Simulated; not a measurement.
## F-SnSn-F chair monolayer in a perpendicular field

Wanted: the out-of-plane response of the F-SnSn-F chair monolayer. A positive field points along +c.

Program: an electronic-structure code. Level of theory: plane-wave DFT, PBE-D3(BJ), built-in PAW. Results are calculated unless marked as measured.

**1. Set-up**

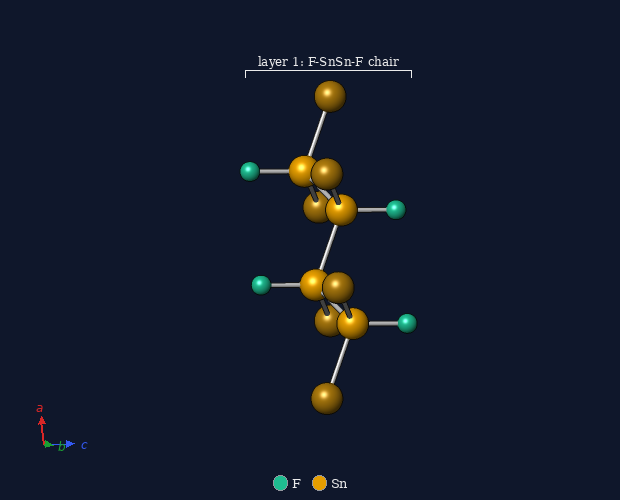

Start, viewed from the side, with the c axis across the page; fluorine teal, tin orange. 2×1×1 cells are drawn. Some periodic images of atoms are drawn too.

The cell holds 4 atoms: 2 F and 2 Sn. Its edges and angles: a = 4.587 Å, b = 4.587 Å, c = 40.647 Å, α = 90.0°, β = 90.0°, γ = 120.0°. Vacuum lies along c.

**2. Relaxation**

The starting cell is a guess, so the in-plane lattice and the atoms are relaxed first, with the slab cut off from its images along the normal.

input.yaml reads:

```yaml
crystal:
  lattice:
    - [4.587, 0.0, 0.0]
    - [-2.2935, 3.9724585272, 0.0]
    - [0.0, 0.0, 40.6466666668]
  atoms:
    - { symbol: F, position: [0.6666666667, 0.3333333333, 0.440380515] }
    - { symbol: Sn, position: [0.6666666667, 0.3333333333, 0.4886009513] }
    - { symbol: Sn, position: [0.3333333333, 0.6666666667, 0.5113990487] }
    - { symbol: F, position: [0.3333333333, 0.6666666667, 0.559619485] }
  periodic: [true, true, false]
kpoints:
  mp_grid: { grid: [12, 12, 1] }
hamiltonian:
  xc: pbe
  dispersion: d3bj
scf:
  occupations: { method: fermi_dirac, width: 0.05 }
  convergence: { dr2_threshold: 1.0e-09 }
relax:
  f_tol: 0.004
  max_steps: 90
  cell: {}
output:
  write_potential: true
  write_density: true
  volumetric_format: npy
```

Run with:

```console
$ dft run input.yaml --threads 2 --pin off --max-ram 3072MiB --backend cpu --events-out ev --progress --plain --runs-dir out
```

Numbers of over 12 decimals in the logs are rounded to 6 here.

Log:

```text
Warning: relax.cell: scf.convergence.dr2_threshold = 1e-9 eV is looser than the 1.8146884511e-10 eV advised for a relaxation that steers and ends on the stress (1e-10 eV for each atom of the cell: 4, times the square of relax.cell.stress_2d_tol = 0.05 N/m over 14.8 Å (the atoms' height at the walk's start and 5 Å past either face), 3.368e-2 GPa, over a crystal's default 0.05). What an SCF threshold leaves in a stress goes as its square root, and in the free energy as the threshold itself, and one threshold admits the most on a small cell: [figures from the program's tests cut] Set scf.convergence.dr2_threshold to 1.8146884511e-10 eV or tighter. [rest of the remark cut]
Engine: dft, x86_64-unknown-linux-gnu
Pseudopotentials: kind: paw
Pseudopotential: F, paw, valence charge 7, recommended cutoff 420 eV (normal), F.paw
Pseudopotential: Sn, paw, valence charge 14, recommended cutoff 420 eV (normal), Sn.paw
Functional definition: PBE
  parameter kappa = 0.804
  parameter beta = 0.066725
  exchange = pbe_x(kappa = kappa, mu = beta*pi^2/3)
  correlation = pbe_c(beta = beta)
Crystal: 4 atoms, lattice volume = 740.650 Å³
Basis set: ecut = 420 eV, 14625 PW (Γ), exchange–correlation on 64×64×576 points (8 copies of the dense FFT grid, shifted against one another)
Bands: 26, of which v1, the nominal top of the filled ones, is band 21 counted from 1 (20 counted from 0)
Symmetry: 12 space group operations
Space group: P-3m1 (ITA 164), of the structure as read, at distance tolerance 9.0e-5 Å
k-points: 19 of 144
Non-local potential: F, projectors of the file, l = 0: 2, l = 1: 2, l = 2: 1
Non-local potential: Sn, projectors of the file, l = 0: 2, l = 1: 2, l = 2: 2, l = 3: 2
PAW form: soft (Blöchl's): semilocal exchange-correlation on the pseudo side does not see the compensation charge
PAW one-centre angular grid: F, 110 points (default); XC on 64 Gauss nodes
PAW one-centre angular grid: Sn, 590 points (default); XC on 64 Gauss nodes
Initial density: superposition of atomic densities (neutral atoms: chi_scale 0, normalization atom), corrected by the library's trained network
Initial wavefunctions: pseudopotential atomic-orbital guess
Functional: x = pbe(κ = 0.804, μ = 0.219515), c = pbe(β = 0.066725)
SCF iter   1: F=—  HF=-13665.019968 eV  |F-HF|=—  |Δ(HF+E_count)|=         —  Δρ=2.79e-3  dr2=1.09e-1  ethr=1.77e-3  ⟨swp⟩=15.6  Hψ=3906  notcnv=0
preconditioner: auto → Resta (q_TF=auto, 1.691 Å⁻¹)  ε∞=1.5  [insulator: Δε(μ)=0.255 eV  Ē_g=8.038 eV  σ=0.050 eV  W_gap=0.84  n_scr=62 (ndim 8)  ℏωp=5.8 eV  f_vac=0.841  D(μ)=0.06/eV (n_scr^D=0)  ε∞_Penn≈1.5  vacuum switching on, ρ_ref=4.7e-3 e/Å³]
SCF iter   2: F=—  HF=-13664.998691 eV  |F-HF|=—  |Δ(HF+E_count)|=   2.13e-2  Δρ=2.81e-3  dr2=4.12e-2  ethr=2.60e-4  ⟨swp⟩=4.8  Hψ=1389  notcnv=0  defer=8
preconditioner: auto → LDOS  [insulator: Δε(μ)=0.168 eV  Ē_g=8.292 eV  σ=0.050 eV  W_gap=0.66  n_scr=62 (ndim 8)  ℏωp=5.8 eV  f_vac=0.842  D(μ)=0.11/eV (n_scr^D=2)  ε∞_Penn≈1.5  β→1.0]
SCF iter   3: F=—  HF=-13664.990409 eV  |F-HF|=—  |Δ(HF+E_count)|=   8.28e-3  Δρ=1.29e-3  dr2=7.49e-3  ethr=9.81e-5  ⟨swp⟩=2.8  Hψ=1049  notcnv=0  defer=8
SCF iter   4: F=—  HF=-13664.988756 eV  |F-HF|=—  |Δ(HF+E_count)|=   1.65e-3  Δρ=2.25e-4  dr2=3.07e-4  ethr=1.78e-5  ⟨swp⟩=3.3  Hψ=980  notcnv=0  defer=8
SCF iter   5: F=—  HF=-13664.988730 eV  |F-HF|=—  |Δ(HF+E_count)|=   2.66e-5  Δρ=7.72e-5  dr2=2.72e-5  ethr=7.32e-7  ⟨swp⟩=3.0  Hψ=986  notcnv=0  defer=8
SCF iter   6: F=—  HF=-13664.988729 eV  |F-HF|=—  |Δ(HF+E_count)|=   9.64e-7  Δρ=8.87e-6  dr2=3.12e-7  ethr=6.48e-8  ⟨swp⟩=2.9  Hψ=1003  notcnv=0  defer=8
SCF iter   7: F=—  HF=-13664.988856 eV  |F-HF|=—  |Δ(HF+E_count)|=   1.27e-4  Δρ=2.00e-6  dr2=1.89e-8  ethr=7.43e-10  ⟨swp⟩=3.6  Hψ=1145  notcnv=0  defer=8
SCF iter   8: F=-13664.988856 eV  HF=-13664.988856 eV  |F-HF|=4.45e-9  |Δ(HF+E_count)|=   1.75e-8  Δρ=3.39e-7  dr2=4.04e-10  ethr=2.38e-12  ⟨swp⟩=11.5  Hψ=5063  notcnv=0
SCF 1 converged in 8 iterations: F = -13664.988856 eV  dr2 = 4.04e-10
  greatest PAW one-centre occupation: 0.992 electrons in one spin orbital (limit 2), on the Sn atom at site 2 (counted from 0), in its partial waves of l = 2
relax step   1: F+E_penalty+E_count = -13664.98885580 eV  Δ(F+E_penalty+E_count) = +0.000e0 eV  max|allowed force component| = 2.596e-1 eV/Å  Δτ_max = 0.0000 Å  P = +2.408 N/m  Ω = 740.650 Å³  fix = [c, alpha, beta]  reactions: c +0.000 N/m  (8 SCF iters, accepted)
Crystal: 4 atoms, lattice volume = 774.203 Å³
Basis set: ecut = 420 eV, 15117 PW (Γ), exchange–correlation on 64×64×576 points (8 copies of the dense FFT grid, shifted against one another)
Initial density: handed on by an earlier stage of this run
Initial wavefunctions: those handed on with the density
iter 1 solved again at ethr=9.60e-4 eV; its pass at ethr=3.10e-3 eV (dr2=4.03e-1 eV) is discarded
SCF iter   1: F=—  HF=-13665.219016 eV  |F-HF|=—  |Δ(HF+E_count)|=         —  Δρ=1.21e-2  dr2=4.01e-1  ethr=9.60e-4  ⟨swp⟩=2.0  Hψ=4166  notcnv=0
preconditioner: auto → LDOS  [insulator: Δε(μ)=0.829 eV  Ē_g=17.351 eV  σ=0.050 eV  W_gap=0.74  n_scr=74 (ndim 8)  ℏωp=8.2 eV  f_vac=0.855  D(μ)=0.22/eV (n_scr^D=2)  ε∞_Penn≈1.2  β→1.0]
SCF iter   2: F=—  HF=-13665.283429 eV  |F-HF|=—  |Δ(HF+E_count)|=   6.44e-2  Δρ=1.08e-2  dr2=6.09e-1  ethr=9.54e-4  ⟨swp⟩=4.4  Hψ=1183  notcnv=0
SCF iter   3: F=—  HF=-13665.142734 eV  |F-HF|=—  |Δ(HF+E_count)|=   1.41e-1  Δρ=3.80e-3  dr2=7.20e-2  ethr=9.54e-4  ⟨swp⟩=3.9  Hψ=1349  notcnv=0  defer=13
SCF iter   4: F=—  HF=-13665.125207 eV  |F-HF|=—  |Δ(HF+E_count)|=   1.75e-2  Δρ=5.40e-4  dr2=1.37e-3  ethr=1.71e-4  ⟨swp⟩=3.1  Hψ=1069  notcnv=0  defer=13
SCF iter   5: F=—  HF=-13665.124965 eV  |F-HF|=—  |Δ(HF+E_count)|=   2.43e-4  Δρ=1.05e-4  dr2=3.79e-5  ethr=3.26e-6  ⟨swp⟩=3.4  Hψ=1100  notcnv=0  defer=13
SCF iter   6: F=—  HF=-13665.124709 eV  |F-HF|=—  |Δ(HF+E_count)|=   2.56e-4  Δρ=1.56e-5  dr2=1.09e-6  ethr=9.02e-8  ⟨swp⟩=3.1  Hψ=1025  notcnv=0  defer=13
SCF iter   7: F=—  HF=-13665.124834 eV  |F-HF|=—  |Δ(HF+E_count)|=   1.25e-4  Δρ=3.67e-6  dr2=7.80e-8  ethr=2.60e-9  ⟨swp⟩=3.2  Hψ=1057  notcnv=0  defer=13
SCF iter   8: F=—  HF=-13665.124834 eV  |F-HF|=—  |Δ(HF+E_count)|=   1.18e-7  Δρ=8.70e-7  dr2=2.79e-9  ethr=1.86e-10  ⟨swp⟩=3.1  Hψ=1061  notcnv=0  defer=13
SCF iter   9: F=-13665.124834 eV  HF=-13665.124834 eV  |F-HF|=2.48e-9  |Δ(HF+E_count)|=   6.39e-8  Δρ=1.45e-7  dr2=1.16e-10  ethr=2.38e-12  ⟨swp⟩=13.1  Hψ=4079  notcnv=0
SCF 2 converged in 9 iterations: F = -13665.124834 eV  dr2 = 1.16e-10
[...]
[... from here on, the SCF cycles and remarks between the steps are left out ...]
relax step   4: F+E_penalty+E_count = -13665.23276604 eV  Δ(F+E_penalty+E_count) = -1.165e-2 eV  max|allowed force component| = 2.142e-2 eV/Å  Δτ_max = 0.0130 Å  P = +0.096 N/m  Ω = 836.748 Å³  energy of the carried Pulay correction = -2.363e-2 eV  fix = [c, alpha, beta]  reactions: c +0.000 N/m  (7 SCF iters, accepted)
relax step   5: F+E_penalty+E_count = -13665.23246344 eV  Δ(F+E_penalty+E_count) = +3.026e-4 eV  max|allowed force component| = 4.204e-3 eV/Å  Δτ_max = 0.0035 Å  P = +0.004 N/m  Ω = 839.294 Å³  energy of the carried Pulay correction = -2.421e-2 eV  fix = [c, alpha, beta]  reactions: c +0.000 N/m  (6 SCF iters, accepted)
relax step   6: F+E_penalty+E_count = -13665.23243225 eV  Δ(F+E_penalty+E_count) = +3.119e-5 eV  max|allowed force component| = 1.595e-3 eV/Å  Δτ_max = 0.0002 Å  P = -0.000 N/m  Ω = 839.434 Å³  energy of the carried Pulay correction = -2.425e-2 eV  fix = [c, alpha, beta]  reactions: c -0.000 N/m  (5 SCF iters, accepted)
relax step   7: F+E_penalty+E_count = -13665.29226701 eV  Δ(F+E_penalty+E_count) = -5.983e-2 eV  max|allowed force component| = 8.211e-4 eV/Å  Δτ_max = 0.0000 Å  P = +0.556 N/m  Ω = 839.434 Å³  fix = [c, alpha, beta]  reactions: c +0.000 N/m  stress off target by 5.56e-1 N/m on what of the cell is left free  SCF on the basis re-selected at this cell (its energy is not comparable with the rows above)  (7 SCF iters)
relax step   8: F+E_penalty+E_count = -13665.29831386 eV  Δ(F+E_penalty+E_count) = -6.047e-3 eV  max|allowed force component| = 6.255e-3 eV/Å  Δτ_max = 0.0124 Å  P = +0.207 N/m  Ω = 857.725 Å³  energy of the carried Pulay correction = -4.535e-3 eV  fix = [c, alpha, beta]  reactions: c +0.000 N/m  (7 SCF iters, accepted)
relax step   9: F+E_penalty+E_count = -13665.29277896 eV  Δ(F+E_penalty+E_count) = +5.535e-3 eV  max|allowed force component| = 9.215e-3 eV/Å  Δτ_max = 0.0122 Å  P = -0.148 N/m  Ω = 878.669 Å³  energy of the carried Pulay correction = -1.081e-2 eV  fix = [c, alpha, beta]  reactions: c -0.000 N/m  (8 SCF iters, accepted)
relax step  10: F+E_penalty+E_count = -13665.29669987 eV  Δ(F+E_penalty+E_count) = -3.921e-3 eV  max|allowed force component| = 1.349e-3 eV/Å  Δτ_max = 0.0062 Å  P = -0.006 N/m  Ω = 869.700 Å³  energy of the carried Pulay correction = -7.972e-3 eV  fix = [c, alpha, beta]  reactions: c -0.000 N/m  (8 SCF iters, accepted)
iter 1 solved again at ethr=2.96e-7 eV; its pass at ethr=3.10e-3 eV (dr2=1.24e-4 eV) is discarded
SCF iter   1: F=—  HF=-13665.305059 eV  |F-HF|=—  |Δ(HF+E_count)|=         —  Δρ=1.10e-4  dr2=1.63e-5  ethr=2.96e-7  ⟨swp⟩=5.1  Hψ=5783  notcnv=0
preconditioner: auto → LDOS  [insulator: Δε(μ)=0.509 eV  Ē_g=7.920 eV  σ=0.050 eV  W_gap=0.71  n_scr=74 (ndim 8)  ℏωp=5.3 eV  f_vac=0.856  D(μ)=0.22/eV (n_scr^D=2)  ε∞_Penn≈1.5  β→1.0]
SCF iter   2: F=—  HF=-13665.305419 eV  |F-HF|=—  |Δ(HF+E_count)|=   3.60e-4  Δρ=9.29e-5  dr2=4.61e-5  ethr=3.88e-8  ⟨swp⟩=3.0  Hψ=1040  notcnv=0
SCF iter   3: F=—  HF=-13665.305413 eV  |F-HF|=—  |Δ(HF+E_count)|=   6.57e-6  Δρ=3.77e-5  dr2=9.47e-6  ethr=3.88e-8  ⟨swp⟩=3.2  Hψ=1017  notcnv=0
SCF iter   4: F=—  HF=-13665.305410 eV  |F-HF|=—  |Δ(HF+E_count)|=   2.78e-6  Δρ=7.59e-6  dr2=3.75e-7  ethr=2.25e-8  ⟨swp⟩=3.0  Hψ=817  notcnv=0
SCF iter   5: F=—  HF=-13665.305421 eV  |F-HF|=—  |Δ(HF+E_count)|=   1.14e-5  Δρ=2.62e-6  dr2=3.64e-8  ethr=8.93e-10  ⟨swp⟩=2.7  Hψ=900  notcnv=0
SCF iter   6: F=—  HF=-13665.305421 eV  |F-HF|=—  |Δ(HF+E_count)|=   1.92e-8  Δρ=5.04e-7  dr2=1.18e-9  ethr=8.66e-11  ⟨swp⟩=2.9  Hψ=927  notcnv=0
SCF iter   7: F=-13665.305421 eV  HF=-13665.305421 eV  |F-HF|=1.08e-9  |Δ(HF+E_count)|=  5.75e-10  Δρ=7.68e-8  dr2=4.25e-11  ethr=2.38e-12  ⟨swp⟩=16.6  Hψ=4218  notcnv=0
SCF 11 converged in 7 iterations: F = -13665.305421 eV  dr2 = 4.25e-11
relax step  11: F+E_penalty+E_count = -13665.30542122 eV  Δ(F+E_penalty+E_count) = -8.721e-3 eV  max|allowed force component| = 1.734e-3 eV/Å  Δτ_max = 0.0000 Å  P = +0.028 N/m  Ω = 869.700 Å³  fix = [c, alpha, beta]  reactions: c +0.000 N/m  stress off target by 2.75e-2 N/m on what of the cell is left free  SCF on the basis re-selected at this cell (its energy is not comparable with the rows above)  (7 SCF iters)
basis re-selected at this cell: Δ(F+E_penalty+E_count) = -8.721e-3 eV, ΔP = +0.033 N/m vs the last step (what re-selecting the basis moved, of the pressure what is left beyond the Pulay correction that the steps carried, after the strain that the cell walked since its last selection, with what the two solves' SCF thresholds leave and, on support functions, any second-order correction that the steps lacked; it is no m [...]
WARN: The output density's exchange-correlation potential varies sharply where the density is thin. Do not read a vacuum level from v_tot or v_xc, or from such a field of the output density. On a cell that repeats whose density bears no net charge and no dipole along the vacuum's axis use v_es (v_loc + v_h of the components); under efield.dipole_correction with no amplitude use v_es + v_field, which holds any externa [...]
SCF converged after 7 iterations
Free energy (F): -13665.305421 eV
Harris-Foulkes:  -13665.305421 eV  (|F-HF|=1.08e-9)
Internal energy: -13665.303442 eV  (E = F + TS)
E sigma→0 (E₀):  -13665.304432 eV
Entropy (-TS):   -0.001979 eV (-0.495 meV/atom)
Fermi energy:    -6.887075 eV
--- Per-component energies (eV) ---
  E_band       = -873.585597
  E_kinetic    = 783.221143
  E_local      = -68372.562130  (includes V_loc(G=0)·N_el)
  E_nonlocal   = 82.907743
  E_hartree    = 33936.327405
  E_xc         = -921.564499
  E_vxc        = -392.505587  (∫ρ·V_xc dr)
  E_paw        = -8676.520415  (= ΣΔE_a)
  E_vpaw       = -847.305923  (= ΣTr[D̂ρ^β])
  E_aug_tail   = 0.004090  (compensation charges beyond the density's cutoff)
  E_ewald      = 29503.196791
  E_disp       = -0.313570  (pairwise vdW)
  E_smearing   = -0.001979  (= −TS)
  E_closure    = 0.000000  (closes the sum)
  Σ components = -13665.305421   (vs F -13665.305421, Δ=0.00e0)
--- Forces (eV/Å), atoms counted from 1 ---
  atom   1  F      0.00000000     0.00000000     0.00173411
  atom   2  Sn    -0.00000000     0.00000000     0.00030047
  atom   3  Sn    -0.00000000    -0.00000000    -0.00030047
  atom   4  F      0.00000000    -0.00000000    -0.00173411
  max |Σ_I F_I| component: 1.62e-17 eV/Å
--- 2D stress c σ (N/m, compression-positive) ---
        0.027547      -0.000000       0.000000
       -0.000000       0.027547       0.000000
        0.000000       0.000000       0.000000
  P = ½ c Tr σ = 0.0275 N/m
--- Band table (eV; the first three rows and the last of 19) ---
  k-point 0: bands = [... 17 lower, -10.2214, -10.2214, -7.6524, -6.9327, -6.9327, -5.0926, -3.5426, -3.5426, ... 1 higher]
  k-point 1: bands = [... 17 lower, -10.2205, -10.2128, -8.1614, -7.0183, -6.4239, -5.0290, -3.5615, -3.3489, ... 1 higher]
  k-point 2: bands = [... 17 lower, -10.2188, -10.1906, -8.8045, -7.2194, -5.8519, -4.8604, -3.4171, -2.8279, ... 1 higher]
  k-point 18: bands = [... 17 lower, -10.2454, -9.9488, -9.9488, -8.5161, -3.1521, -3.1521, -2.7245, -2.7245, ... 1 higher]
  the weakly bound empty levels are not read free of the cell's end (no_gap_told)
--- Relaxed structure (9 steps of the walk, 9 accepted, 2 SCFs on fresh bases) ---
  F+E_penalty+E_count = -13665.30542122 eV   max|allowed force component| = 1.734e-3 eV/Å   (the final SCF, on the basis selected at the relaxed cell)
  cell:  # Å, volume = 869.7001 Å³
    - [4.970579, 0, 0]
    - [-2.485289, 4.304648, 0]
    - [0, 0, 40.6466666668]
  atoms:
    - { symbol: F, position: [0.666667, 0.333333, 0.445072] }
    - { symbol: Sn, position: [0.666667, 0.333333, 0.493339] }
    - { symbol: Sn, position: [0.333333, 0.666667, 0.506661] }
    - { symbol: F, position: [0.333333, 0.666667, 0.554928] }
```

It took 2.9 min on 2 threads of Intel Xeon Platinum 8488C (Sapphire Rapids), shared host; peak memory 1.1 GiB; 5.5 min of CPU time.

Step by step:

```tsv
step	energy less that of the first step (eV)	largest force component (eV/Å)	volume (Å³)
1	0.0000	0.2596	740.65
2	-0.1360	0.2448	774.20
3	-0.2323	0.0883	816.19
4	-0.2439	0.0214	836.75
5	-0.2436	0.0042	839.29
6	-0.2436	0.0016	839.43
7*	-0.3034	0.0008	839.43
8	-0.3095	0.0063	857.73
9	-0.3039	0.0092	878.67
10	-0.3078	0.0013	869.70
11*	-0.3166	0.0017	869.70
```

Relaxation steps marked * repeat the geometry before them on a plane-wave basis chosen anew for their cell, so energy and pressure can jump there.

The run keeps the 12 symmetry operations that it works with, so distortions that break them were not tested.

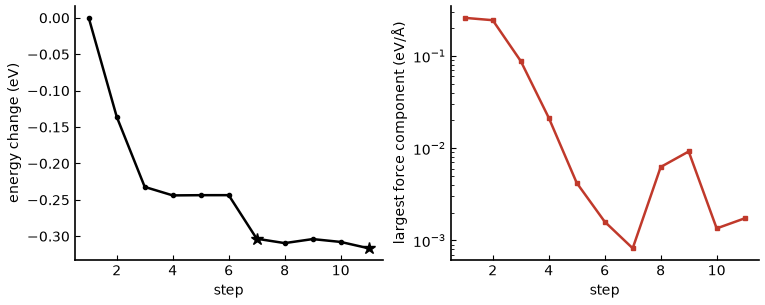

Energy and largest force along the relaxation. Stars mark steps on a basis chosen anew.

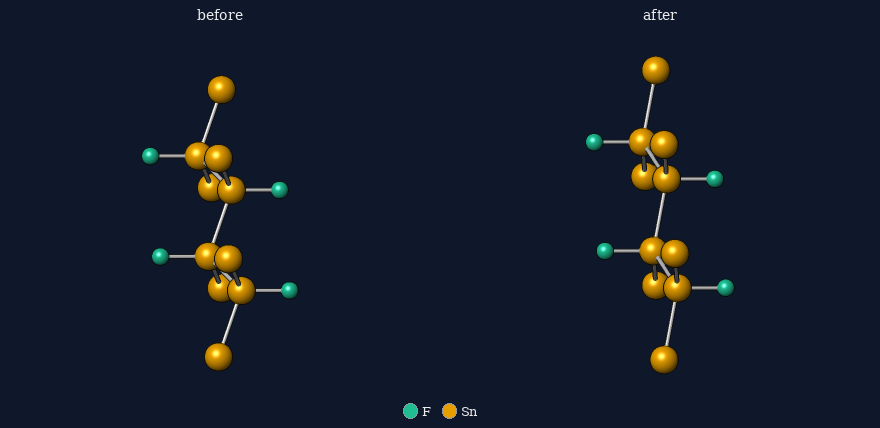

The structure before and after the relaxation, drawn at the same scale.

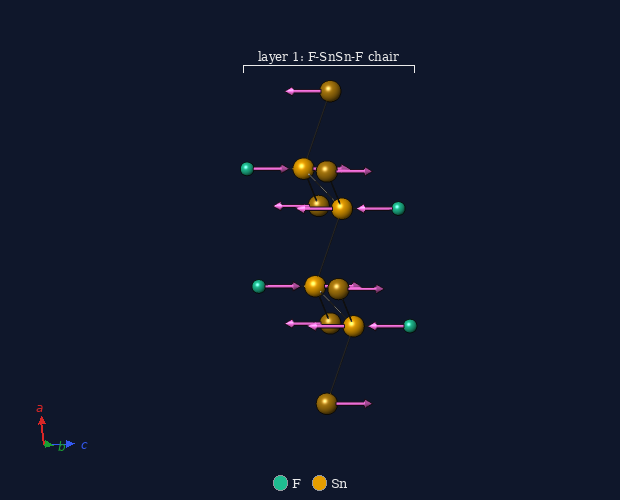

Displacements in the relaxation, exaggerated, measured against the changing cell; the longest in the cell stands for 0.19 Å. 2×1×1 cells are drawn. Some periodic images of atoms are drawn too.

```tsv
cell as run	before	after	change
a (Å)	4.587	4.971	+8.4 %
b (Å)	4.587	4.971	+8.4 %
```

The atoms that moved most (Å, along periodic axes as changes of fractional coordinates times the final cell, across vacuum about the mean position):

```tsv
atom	dx	dy	dz	length
Sn3	0.000	0.000	-0.193	0.193
Sn2	0.000	0.000	0.193	0.193
F1	0.000	0.000	0.191	0.191
F4	0.000	0.000	-0.191	0.191
```

Final coordinates:

```cif
data_structure
_symmetry_space_group_name_H-M 'P 1'
_symmetry_Int_Tables_number 1
_cell_length_a 4.9706
_cell_length_b 4.9706
_cell_length_c 40.6467
_cell_angle_alpha 90.000
_cell_angle_beta 90.000
_cell_angle_gamma 120.000
_cell_volume 869.70
loop_
_atom_site_label
_atom_site_type_symbol
_atom_site_fract_x
_atom_site_fract_y
_atom_site_fract_z
_atom_site_occupancy
F1 F 0.66667 0.33333 0.44507 1
Sn2 Sn 0.66667 0.33333 0.49334 1
Sn3 Sn 0.33333 0.66667 0.50666 1
F4 F 0.33333 0.66667 0.55493 1
```

Numbers from this step:

| Quantity | Value |
| --- | --- |
| energy at zero smearing | -13665.3044 eV |

The lattice constant a goes from 4.587 to 4.971 Å.

(Part 1 of 2 ends here.)

[Logs are printed without paths, hosts, clocks, repeated set-up lines and the standing remarks that a program may print on its own settings, such as how far it seeks lower states.]

[Hosts, paths, dates, database ids (printed as entryN), source tags and the programs' standing remarks are cut or masked in the printed files.]

[Maps of the electrostatic potential energy from the program leave out the sawtooth potential of an applied field or a dipole correction, so their vacuum need not be flat; planar profiles and work functions include it.]
